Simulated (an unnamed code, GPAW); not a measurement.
# Work function of CN/Ir(100) at several levels

Wanted: work functions and dipole of CN/Ir(100), with the cost of each level.

Program: GPAW 26.7.0 and the unnamed code. Level of theory: unnamed-code plane waves; slab in vacuum with a dipole correction, relaxation, in the first sound run; inputs show where later runs differ. Results are calculated unless marked as measured.

## 1. Starting point

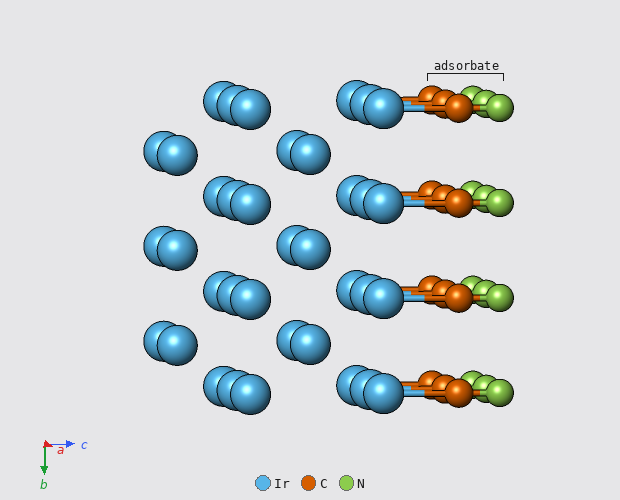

The starting structure, seen from the side, with the c axis across the page (iridium blue, carbon orange, nitrogen green). 2×3×1 cells are drawn. Some periodic images of atoms are drawn too.

The cell holds 6 atoms: 4 Ir, 1 C and 1 N. Its edges and angles: a = 2.715 Å, b = 2.715 Å, c = 23.110 Å, α = 90.0°, β = 90.0°, γ = 90.0°. Vacuum lies along c.

## 2. Relaxation

Forces are removed first; all later runs use this geometry. The lowest 3 atoms are held at bulk positions and keep their forces.

File input.yaml:

```yaml
crystal:
  lattice:
    - [2.7152900398, 0.0, 0.0]
    - [0.0, 2.7152900398, 0.0]
    - [0.0, 0.0, 23.11]
  atoms:
    - { symbol: Ir, position: [0.5, 0.5, 0.3028991778] }
    - { symbol: Ir, position: [0.0, 0.0, 0.3859800952] }
    - { symbol: Ir, position: [0.5, 0.5, 0.4690610125] }
    - { symbol: Ir, position: [0.0, 0.0, 0.5521419299] }
    - { symbol: C, position: [0.0, 0.0, 0.646040675] }
    - { symbol: "N", position: [0.0, 0.0, 0.6971008222] }
kpoints:
  mp_grid: { grid: [12, 12, 1] }
hamiltonian:
  xc: pbe
scf:
  occupations: { method: fermi_dirac, width: 0.1 }
efield:
  axis: 3
  dipole_correction: true
  ramp_width: 0.05
relax:
  f_tol: 0.02
  max_steps: 60
  constraints: [{ sites: [0, 1, 2] }]
output:
  write_potential: true
  write_density: true
  volumetric_format: npy
```

On the command line:

```bash
$ dft run input.yaml --threads 2 --pin off --max-ram 4096MiB --backend cpu --events-out ev --progress --plain --runs-dir out
```

Numbers of over 12 decimals in the logs are rounded to 6 here.

The log of the run:

```text
Engine: dft, aarch64-unknown-linux-gnu
Pseudopotentials: kind: paw
Pseudopotential: Ir, paw, valence charge 17, recommended cutoff 420 eV (normal), Ir.paw
Pseudopotential: C, paw, valence charge 4, recommended cutoff 420 eV (normal), C.paw
Pseudopotential: N, paw, valence charge 5, recommended cutoff 420 eV (normal), N.paw
Functional definition: PBE
  parameter kappa = 0.804
  parameter beta = 0.066725
  exchange = pbe_x(kappa = kappa, mu = beta*pi^2/3)
  correlation = pbe_c(beta = beta)
Crystal: 6 atoms, lattice volume = 170.385 Å³
Basis set: ecut = 420 eV, 3393 PW (Γ), exchange–correlation on 40×40×320 points (8 copies of the dense FFT grid, shifted against one another)
Bands: 47, of which v1, the nominal top of the filled ones, is band 39 counted from 1 (38 counted from 0)
Symmetry: 8 space group operations
Space group: P4mm (ITA 99), of the structure as read, at distance tolerance 5.5e-5 Å
k-points: 28 of 144
Non-local potential: Ir, projectors of the file, l = 0: 3, l = 1: 2, l = 2: 2, l = 3: 1
Non-local potential: C, projectors of the file, l = 0: 2, l = 1: 2, l = 2: 1
Non-local potential: N, projectors of the file, l = 0: 2, l = 1: 2, l = 2: 1
PAW form: soft (Blöchl's): semilocal exchange-correlation on the pseudo side does not see the compensation charge
PAW one-centre angular grid: Ir, 590 points (default); XC on 64 Gauss nodes
PAW one-centre angular grid: C, 110 points (default); XC on 64 Gauss nodes
PAW one-centre angular grid: N, 110 points (default); XC on 64 Gauss nodes
Initial density: superposition of atomic densities (neutral atoms: chi_scale 0, normalization atom), corrected by the library's trained network
Initial wavefunctions: pseudopotential atomic-orbital guess
Functional: x = pbe(κ = 0.804, μ = 0.219515), c = pbe(β = 0.066725)
SCF iter   1: F=—  HF=-48371.911427 eV  |F-HF|=—  |Δ(HF+E_count)|=         —  Δρ=2.26e-2  dr2=1.68e1  ethr=1.77e-3  p=-0.099 e·Å  D=-1.05e-1 V/Å  ΔV_dip=2.43 eV  dr2_dipole=1.03e1  V_vac-E_F(+/−)=7.88/5.45 eV  ⟨swp⟩=8.3  Hψ=6047  notcnv=0
efield: sawtooth ramp at fractional position 0.9750 (placed from the atoms, in the widest stretch of the axis that holds none; the zero of the levels goes with the place), width 0.0500; the density the first Hamiltonian is built on has a dipole p = -0.099 e·Å; the dipole correction subtracts the counter field D = -1.05e-1 V/Å, which shifts the + side's vacuum level by +2.43 eV against the − side's; the planar-averaged density in the ramp window peaks in size at 9.8e-5 e/Å³
preconditioner: auto → LDOS  [metal: Δε(μ)=0.007 eV  Ē_g=7.114 eV  σ=0.100 eV  W_gap=0.02  n_scr=36 (ndim 8)  ℏωp=19.1 eV  f_vac=0.484  D(μ)=5.12/eV (n_scr^D=28)  β→1.0]
SCF iter   2: F=—  HF=-48372.192243 eV  |F-HF|=—  |Δ(HF+E_count)|=   2.81e-1  Δρ=4.26e-2  dr2=4.13e1  ethr=1.77e-3  p=-0.215 e·Å  D=-2.28e-1 V/Å  ΔV_dip=5.28 eV  dr2_dipole=2.29e1  V_vac-E_F(+/−)=10.59/5.31 eV  ⟨swp⟩=3.1  Hψ=1910  notcnv=0  defer=13  recentre
SCF iter   3: F=—  HF=-48371.684149 eV  |F-HF|=—  |Δ(HF+E_count)|=   5.08e-1  Δρ=1.24e-2  dr2=5.19e0  ethr=1.77e-3  p=-0.130 e·Å  D=-1.38e-1 V/Å  ΔV_dip=3.19 eV  dr2_dipole=3.26e0  V_vac-E_F(+/−)=8.67/5.48 eV  ⟨swp⟩=3.0  Hψ=2012  notcnv=0  defer=10
SCF iter   4: F=—  HF=-48371.583622 eV  |F-HF|=—  |Δ(HF+E_count)|=   1.01e-1  Δρ=2.04e-3  dr2=7.68e-2  ethr=1.77e-3  p=-0.154 e·Å  D=-1.63e-1 V/Å  ΔV_dip=3.78 eV  dr2_dipole=4.71e-2  V_vac-E_F(+/−)=9.29/5.51 eV  ⟨swp⟩=1.4  Hψ=1556  notcnv=0  defer=11
SCF iter   5: F=—  HF=-48371.580636 eV  |F-HF|=—  |Δ(HF+E_count)|=   2.99e-3  Δρ=6.22e-4  dr2=2.41e-3  ethr=9.97e-5  p=-0.158 e·Å  D=-1.68e-1 V/Å  ΔV_dip=3.88 eV  dr2_dipole=1.01e-3  V_vac-E_F(+/−)=9.42/5.53 eV  ⟨swp⟩=1.9  Hψ=1698  notcnv=0  defer=12
SCF iter   6: F=—  HF=-48371.580610 eV  |F-HF|=—  |Δ(HF+E_count)|=   2.64e-5  Δρ=4.04e-4  dr2=3.91e-3  ethr=3.13e-6  p=-0.159 e·Å  D=-1.68e-1 V/Å  ΔV_dip=3.89 eV  dr2_dipole=2.24e-3  V_vac-E_F(+/−)=9.46/5.56 eV  ⟨swp⟩=2.0  Hψ=2001  notcnv=0  defer=12
SCF iter   7: F=—  HF=-48371.580507 eV  |F-HF|=—  |Δ(HF+E_count)|=   1.03e-4  Δρ=1.10e-4  dr2=2.09e-4  ethr=3.13e-6  p=-0.158 e·Å  D=-1.68e-1 V/Å  ΔV_dip=3.89 eV  dr2_dipole=1.11e-4  V_vac-E_F(+/−)=9.45/5.56 eV  ⟨swp⟩=1.0  Hψ=1305  notcnv=0  defer=12
SCF iter   8: F=—  HF=-48371.580508 eV  |F-HF|=—  |Δ(HF+E_count)|=   1.22e-6  Δρ=3.91e-5  dr2=3.15e-5  ethr=2.71e-7  p=-0.158 e·Å  D=-1.68e-1 V/Å  ΔV_dip=3.88 eV  dr2_dipole=1.70e-5  V_vac-E_F(+/−)=9.45/5.57 eV  ⟨swp⟩=1.5  Hψ=1360  notcnv=0  defer=12
SCF iter   9: F=-48371.580507 eV  HF=-48371.580509 eV  |F-HF|=2.80e-6  |Δ(HF+E_count)|=   9.84e-7  Δρ=1.52e-5  dr2=2.10e-6  ethr=1.30e-8  p=-0.158 e·Å  D=-1.68e-1 V/Å  ΔV_dip=3.88 eV  dr2_dipole=8.49e-7  V_vac-E_F(+/−)=9.45/5.57 eV  ⟨swp⟩=13.6  Hψ=12104  notcnv=0
SCF 1 converged in 9 iterations: F = -48371.580507 eV  dr2 = 2.10e-6
  greatest PAW one-centre occupation: 1.000 electrons in one spin orbital (limit 2), on the Ir atom at site 2 (counted from 0), in its partial waves of l = 0
relax step   1: F+E_penalty+E_count = -48371.58050659 eV  Δ(F+E_penalty+E_count) = +0.000e0 eV  max|allowed force component| = 2.708e0 eV/Å  Δτ_max = 0.0000 Å  (9 SCF iters, dr2 threshold 1.00e-5 eV, accepted)
Initial density: handed on by an earlier stage of this run
Initial wavefunctions: those handed on with the density
iter 1 solved again at ethr=2.09e-3 eV; its pass at ethr=3.10e-3 eV (dr2=1.61e0 eV) is discarded
SCF iter   1: F=—  HF=-48372.261495 eV  |F-HF|=—  |Δ(HF+E_count)|=         —  Δρ=3.54e-2  dr2=1.65e0  ethr=2.09e-3  p=-0.158 e·Å  D=-1.68e-1 V/Å  ΔV_dip=3.88 eV  dr2_dipole=4.17e-2  V_vac-E_F(+/−)=9.45/5.57 eV  ⟨swp⟩=1.7  Hψ=5497  notcnv=0  defer=9
efield: sawtooth ramp at fractional position 0.9750 (handed on by an earlier solve), width 0.0500; the density the first Hamiltonian is built on has a dipole p = -0.158 e·Å; the dipole correction subtracts the counter field D = -1.68e-1 V/Å, which shifts the + side's vacuum level by +3.88 eV against the − side's; the planar-averaged density in the ramp window peaks in size at 1.1e-6 e/Å³
preconditioner: auto → LDOS  [metal: Δε(μ)=0.060 eV  Ē_g=7.264 eV  σ=0.100 eV  W_gap=0.15  n_scr=36 (ndim 8)  ℏωp=19.1 eV  f_vac=0.494  D(μ)=5.25/eV (n_scr^D=28)  β→1.0]
SCF iter   2: F=—  HF=-48372.106748 eV  |F-HF|=—  |Δ(HF+E_count)|=   1.55e-1  Δρ=1.41e-2  dr2=5.37e-1  ethr=2.09e-3  p=-0.155 e·Å  D=-1.64e-1 V/Å  ΔV_dip=3.79 eV  dr2_dipole=3.03e-4  V_vac-E_F(+/−)=9.37/5.57 eV  ⟨swp⟩=3.4  Hψ=2638  notcnv=0  defer=10
[...]
relax step   2: F+E_penalty+E_count = -48372.01113660 eV  Δ(F+E_penalty+E_count) = -4.306e-1 eV  max|allowed force component| = 1.040e0 eV/Å  Δτ_max = 0.1993 Å  (6 SCF iters, dr2 threshold 1.00e-4 eV, accepted)
iter 1 solved again at ethr=4.15e-4 eV; its pass at ethr=3.10e-3 eV (dr2=3.19e-1 eV) is discarded
SCF iter   1: F=—  HF=-48372.063623 eV  |F-HF|=—  |Δ(HF+E_count)|=         —  Δρ=1.82e-2  dr2=3.37e-1  ethr=4.15e-4  p=-0.155 e·Å  D=-1.65e-1 V/Å  ΔV_dip=3.80 eV  dr2_dipole=4.94e-2  V_vac-E_F(+/−)=9.37/5.57 eV  ⟨swp⟩=2.0  Hψ=5271  notcnv=0  defer=13
efield: sawtooth ramp at fractional position 0.9750 (handed on by an earlier solve), width 0.0500; the density the first Hamiltonian is built on has a dipole p = -0.155 e·Å; the dipole correction subtracts the counter field D = -1.65e-1 V/Å, which shifts the + side's vacuum level by +3.80 eV against the − side's; the planar-averaged density in the ramp window peaks in size at 4.2e-6 e/Å³
preconditioner: auto → LDOS  [metal: Δε(μ)=0.012 eV  Ē_g=7.332 eV  σ=0.100 eV  W_gap=0.03  n_scr=36 (ndim 8)  ℏωp=19.1 eV  f_vac=0.497  D(μ)=5.16/eV (n_scr^D=28)  β→1.0]
SCF iter   2: F=—  HF=-48372.018626 eV  |F-HF|=—  |Δ(HF+E_count)|=   4.50e-2  Δρ=4.49e-3  dr2=4.44e-2  ethr=4.15e-4  p=-0.151 e·Å  D=-1.60e-1 V/Å  ΔV_dip=3.70 eV  dr2_dipole=4.05e-5  V_vac-E_F(+/−)=9.29/5.59 eV  ⟨swp⟩=3.0  Hψ=2258  notcnv=0  defer=13
SCF iter   3: F=—  HF=-48372.017294 eV  |F-HF|=—  |Δ(HF+E_count)|=   1.33e-3  Δρ=1.77e-3  dr2=1.12e-2  ethr=5.77e-5  p=-0.153 e·Å  D=-1.62e-1 V/Å  ΔV_dip=3.75 eV  dr2_dipole=1.11e-4  V_vac-E_F(+/−)=9.33/5.58 eV  ⟨swp⟩=2.5  Hψ=2300  notcnv=0  defer=13
SCF iter   4: F=—  HF=-48372.015383 eV  |F-HF|=—  |Δ(HF+E_count)|=   1.91e-3  Δρ=3.35e-4  dr2=3.46e-4  ethr=1.45e-5  p=-0.153 e·Å  D=-1.62e-1 V/Å  ΔV_dip=3.74 eV  dr2_dipole=1.78e-5  V_vac-E_F(+/−)=9.33/5.58 eV  ⟨swp⟩=2.2  Hψ=2013  notcnv=0  defer=13
SCF iter   5: F=-48372.015333 eV  HF=-48372.015339 eV  |F-HF|=6.65e-6  |Δ(HF+E_count)|=   4.41e-5  Δρ=9.35e-5  dr2=2.10e-5  ethr=8.78e-8  p=-0.153 e·Å  D=-1.62e-1 V/Å  ΔV_dip=3.74 eV  dr2_dipole=6.35e-8  V_vac-E_F(+/−)=9.33/5.58 eV  ⟨swp⟩=13.1  Hψ=14418  notcnv=0
SCF 3 converged in 5 iterations: F = -48372.015333 eV  dr2 = 2.10e-5
relax step   3: F+E_penalty+E_count = -48372.01533263 eV  Δ(F+E_penalty+E_count) = -4.196e-3 eV  max|allowed force component| = 1.942e-1 eV/Å  Δτ_max = 0.1070 Å  (5 SCF iters, dr2 threshold 6.76e-5 eV, accepted)
[...]
relax step   4: F+E_penalty+E_count = -48372.02526386 eV  Δ(F+E_penalty+E_count) = -9.931e-3 eV  max|allowed force component| = 1.032e-2 eV/Å  Δτ_max = 0.0493 Å  (6 SCF iters, dr2 threshold 2.36e-6 eV, accepted)
iter 1 solved again at ethr=7.88e-10 eV; its pass at ethr=3.10e-3 eV (dr2=6.06e-7 eV) is discarded
SCF iter   1: F=—  HF=-48372.025346 eV  |F-HF|=—  |Δ(HF+E_count)|=         —  Δρ=1.68e-5  dr2=5.95e-7  ethr=7.88e-10  p=-0.153 e·Å  D=-1.62e-1 V/Å  ΔV_dip=3.75 eV  dr2_dipole=5.83e-8  V_vac-E_F(+/−)=9.33/5.58 eV  ⟨swp⟩=1.6  Hψ=3351  notcnv=0  defer=13
efield: sawtooth ramp at fractional position 0.9750 (handed on by an earlier solve), width 0.0500; the density the first Hamiltonian is built on has a dipole p = -0.153 e·Å; the dipole correction subtracts the counter field D = -1.62e-1 V/Å, which shifts the + side's vacuum level by +3.75 eV against the − side's; the planar-averaged density in the ramp window peaks in size at 2.3e-6 e/Å³
preconditioner: auto → LDOS  [metal: Δε(μ)=0.018 eV  Ē_g=7.303 eV  σ=0.100 eV  W_gap=0.04  n_scr=36 (ndim 8)  ℏωp=19.1 eV  f_vac=0.495  D(μ)=5.24/eV (n_scr^D=28)  β→1.0]
SCF iter   2: F=—  HF=-48372.025264 eV  |F-HF|=—  |Δ(HF+E_count)|=   8.17e-5  Δρ=1.14e-5  dr2=3.82e-7  ethr=7.73e-10  p=-0.153 e·Å  D=-1.62e-1 V/Å  ΔV_dip=3.75 eV  dr2_dipole=2.25e-9  V_vac-E_F(+/−)=9.33/5.58 eV  ⟨swp⟩=2.9  Hψ=2556  notcnv=0  defer=13
SCF iter   3: F=-48372.025264 eV  HF=-48372.025264 eV  |F-HF|=8.41e-8  |Δ(HF+E_count)|=   2.25e-8  Δρ=2.58e-6  dr2=2.74e-8  ethr=1.30e-10  p=-0.153 e·Å  D=-1.62e-1 V/Å  ΔV_dip=3.75 eV  dr2_dipole=2.77e-9  V_vac-E_F(+/−)=9.33/5.58 eV  ⟨swp⟩=10.1  Hψ=11634  notcnv=0
SCF 5 converged in 3 iterations: F = -48372.025264 eV  dr2 = 2.74e-8
relax step   5: F+E_penalty+E_count = -48372.02526412 eV  Δ(F+E_penalty+E_count) = -2.622e-7 eV  max|allowed force component| = 1.129e-2 eV/Å  Δτ_max = 0.0000 Å  (3 SCF iters, accepted)
NSCF: frozen V_eff on 28 k-points
the band table was solved once a step of the walk had ended and its energy, with any forces and stress, was formed, with the checks that follow a solve (6401 applications of the Hamiltonian). They found nothing against the state; the energy, forces and stress were not computed again (output.eigenvalues in the input reference)
WARN: The output density's exchange-correlation potential varies sharply where the density is thin. Do not read a vacuum level from v_tot or v_xc, or from such a field of the output density. On a cell that repeats whose density bears no net charge and no dipole along the vacuum's axis use v_es (v_loc + v_h of the components); under efield.dipole_correction with no amplitude use v_es + v_field, which holds any externa [...]
SCF converged after 3 iterations
Free energy (F): -48372.025264 eV
Harris-Foulkes:  -48372.025264 eV  (|F-HF|=8.41e-8)
Internal energy: -48371.852258 eV  (E = F + TS)
E sigma→0 (E₀):  -48371.938761 eV
Entropy (-TS):   -0.173006 eV (-28.834 meV/atom)
Fermi energy:    4.722410 eV
Dipole field:    D = -0.162153 V/Å  (p = -0.152684 e·Å, saw-weighted, corrected)
Work function:   Φ+ = 9.3270 eV   Φ− = 5.5797 eV
Levels:          The Fermi level and band energies are counted from a zero that moves with the ramp; work functions are not
--- Per-component energies (eV) ---
  E_band       = -1750.913222
  E_kinetic    = 2699.803581
  E_local      = -105511.381150  (includes V_loc(G=0)·N_el)
  E_nonlocal   = 367.596897
  E_hartree    = 51493.170660
  E_xc         = -1173.811505
  E_vxc        = -1327.650220  (∫ρ·V_xc dr)
  E_paw        = -37119.541871  (= ΣΔE_a)
  E_vpaw       = -952.680265  (= ΣTr[D̂ρ^β])
  E_aug_tail   = 0.000326  (compensation charges beyond the density's cutoff)
  E_efield     = 0.012379  (sawtooth field / dipole correction)
  E_vefield    = -12.930341  (∫n·V_field dr)
  E_ewald      = 40872.298425
  E_smearing   = -0.173006  (= −TS)
  E_closure    = 0.000000  (closes the sum)
  Σ components = -48372.025264   (vs F -48372.025264, Δ=0.00e0)
--- Forces (eV/Å), atoms counted from 1 ---
  atom   1  Ir     0.00000000     0.00000000     0.64169167
  atom   2  Ir    -0.00000000    -0.00000000    -1.26871079
  atom   3  Ir     0.00000000     0.00000000     0.61039120
  atom   4  Ir     0.00000000     0.00000000     0.00603771
  atom   5  C     -0.00000000    -0.00000000    -0.00066062
  atom   6  N      0.00000000     0.00000000     0.01129305
  max |Σ_I F_I| component: 4.22e-5 eV/Å
--- Band table (eV; the first three rows and the last of 28) ---
  k-point 0: bands = [... 35 lower, 3.8592, 3.8934, 4.6339, 4.7857, 4.7857, 5.4132, 5.7655, 5.8729, ... 4 higher]
  k-point 1: bands = [... 35 lower, 3.8842, 4.1958, 4.3707, 4.5338, 4.9812, 5.2206, 5.2748, 5.6116, ... 4 higher]
  k-point 2: bands = [... 35 lower, 3.7403, 3.8305, 4.0760, 4.1160, 4.8208, 5.0011, 5.5267, 5.9894, ... 4 higher]
  k-point 27: bands = [... 35 lower, 5.2549, 6.2913, 6.3150, 6.7223, 7.0334, 7.7053, 7.7053, 7.9863, ... 4 higher]
--- Relaxed structure (5 steps of the walk, 5 accepted, 0 SCFs on fresh bases) ---
  F+E_penalty+E_count = -48372.02526412 eV   max|allowed force component| = 1.129e-2 eV/Å
  atoms:
    - { symbol: Ir, position: [0.500000, 0.500000, 0.3028991778] }
    - { symbol: Ir, position: [0.0, 0.0, 0.3859800952] }
    - { symbol: Ir, position: [0.500000, 0.500000, 0.469061] }
    - { symbol: Ir, position: [0, 0, 0.552165] }
    - { symbol: C, position: [-1.8434116797408698e-17, 0, 0.634893] }
    - { symbol: N, position: [-1.7860218270835403e-17, 0, 0.686300] }
```

Wall time 44 s (2 threads of Arm Neoverse V2, shared host); peak memory 0.47 GiB; 87 s of CPU time.

This run has no spin polarisation although its electron count is odd.

Step by step:

```csv
step,energy less that of the first step (eV),largest force component (eV/Å)
1,0.0000,2.7079
2,-0.4306,1.0403
3,-0.4348,0.1942
4,-0.4448,0.0103
5,-0.4448,0.0113
```

The run keeps the 8 symmetry operations that it works with, so distortions that break them were not tested.

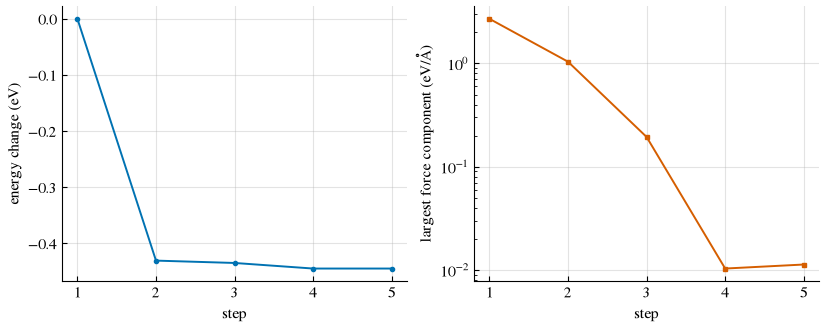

Energy and largest force along the relaxation.

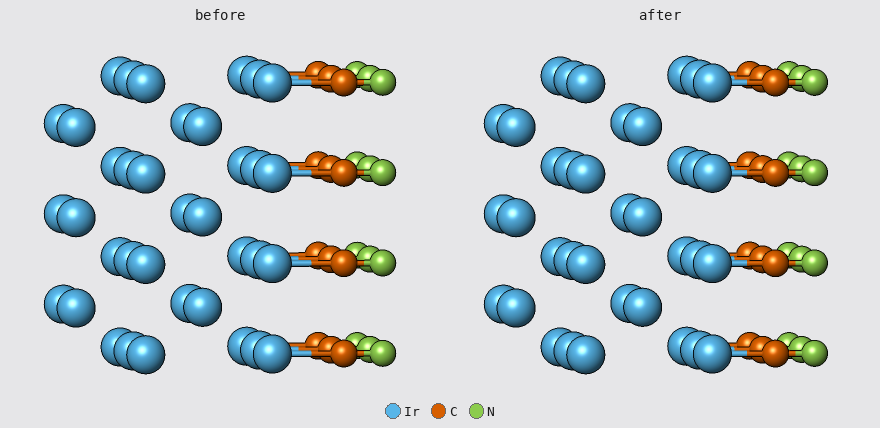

The structure before and after the relaxation, drawn at the same scale.

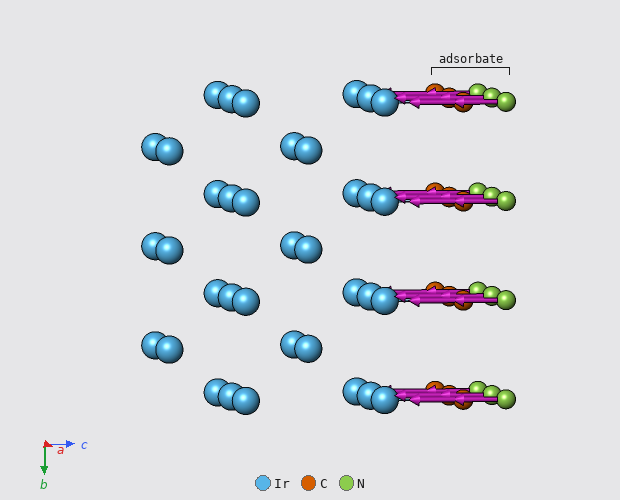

Displacements in the relaxation, exaggerated; the longest in the cell stands for 0.26 Å. 2×3×1 cells are drawn. Some periodic images of atoms are drawn too.

The atoms that moved most (Å):

```csv
atom,dx,dy,dz,length
C5,0.000,0.000,-0.258,0.258
N6,0.000,0.000,-0.250,0.250
```

Final coordinates:

```xyz
6
Lattice="2.7153 0.0000 0.0000 0.0000 2.7153 0.0000 0.0000 0.0000 23.1100" Properties=species:S:1:pos:R:3
Ir    1.3576    1.3576    7.0000
Ir    0.0000    0.0000    8.9200
Ir    1.3576    1.3576   10.8400
Ir    0.0000    0.0000   12.7605
C     0.0000    0.0000   14.6724
N     0.0000    0.0000   15.8604
```

Numbers from this step:

```
free energy             : -48372.0253 eV
smearing term TS        : 0.1730 eV
symmetry operations     : 8
upper work function     : 9.327 eV
lower work function     : 5.580 eV
dipole along the normal : -0.1527 e·Å
dipole field            : -0.1622 V/Å
vacuum level above      : 14.05 eV
vacuum level below      : 10.30 eV
```

The electrostatic potential energy of an electron (with the applied field's), less the Fermi level, planar mean oscillates, so the rows of the table below give means over windows of 2 Å about each position, cut where the curve ends. Its maxima inside the range that stand out by 2 % of the span (Å: eV): 7.9: -4.53, 9.8: -5.11, 11.8: -5.13, 14.0: 1.17, 15.3: 0.658, 22.4: 9.33. Its minima: 7.1: -20.2, 9.0: -20.9, 10.8: -21.0, 12.7: -20.5, 14.6: -6.58, 15.9: -4.03.

The electrostatic potential energy of an electron (with the applied field's), less the Fermi level, planar mean by z; means over each step:

```csv
z (Å),"electrostatic potential energy of an electron (with the applied field's), less the Fermi level, planar mean (eV)"
0,6.12
2,5.58
4,5.52
6,-3.63
8,-13.4
10,-13.8
12,-13.6
14,-5.07
16,1.48
18,9.27
20,9.33
22,9.17
```

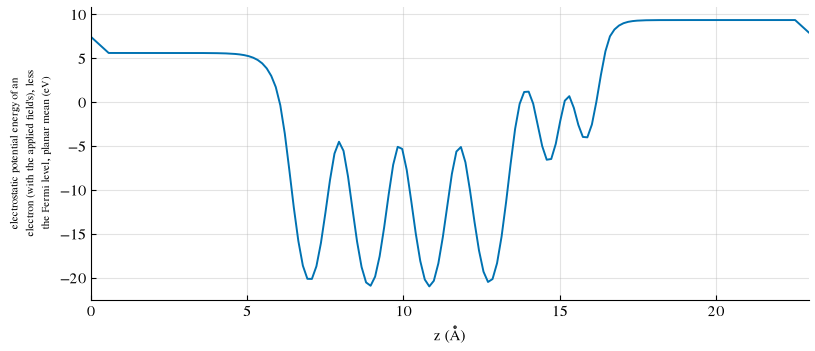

Electrostatic potential energy of an electron (with the applied field's), less the Fermi level, planar mean against z.

(Part 1 of 3 ends here.)

[Logs are printed without paths, hosts, clocks, repeated set-up lines and the standing remarks that a program may print on its own settings, such as how far it seeks lower states.]

[Hosts, paths, dates, database ids (printed as entryN), source tags and the programs' standing remarks are cut or masked in the printed files.]
